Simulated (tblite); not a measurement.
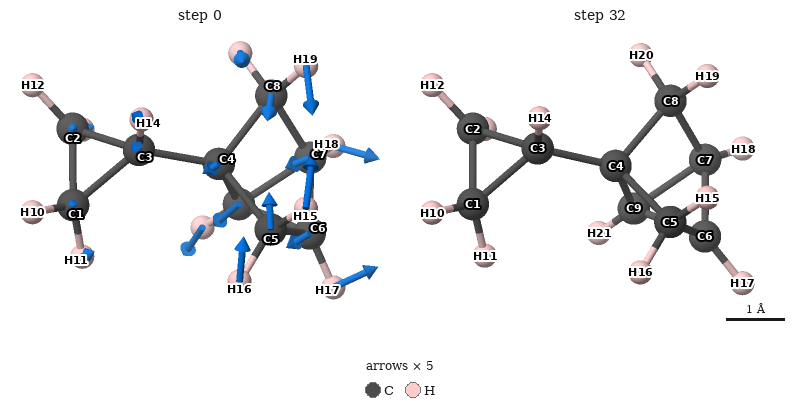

The structure of C$_{9}$H$_{12}$ before (left) and after (right) a relaxation, at one scale. The blue arrows give the displacements, 5 times their true length.

The picture is a ball-and-stick view, seen at a tilt.

Computed with tblite 0.8.0, GFN2-xTB geometry optimisation, gas phase. 

Q: What changed between the two?

A: The largest moves after the best rigid fit, 0.21 Å, are those of H atoms. Largest moves by element: H 0.21 Å, C 0.19 Å. Among the contacts that change: C–C 1.460 → 1.561 Å, C–C 1.618 → 1.543 Å, C–C 1.468 → 1.499 Å, C–C 1.488 → 1.515 Å. Bond angles that change, for instance: C–C–H 119.0° → 128.5°, C–C–C 111.2° → 102.3°, C–C–H 119.6° → 128.5°. Over 32 geometry steps the energy falls by 1.063 eV. Cost: 0.23 s on 1 thread of Arm Neoverse V1, with other jobs on the host.
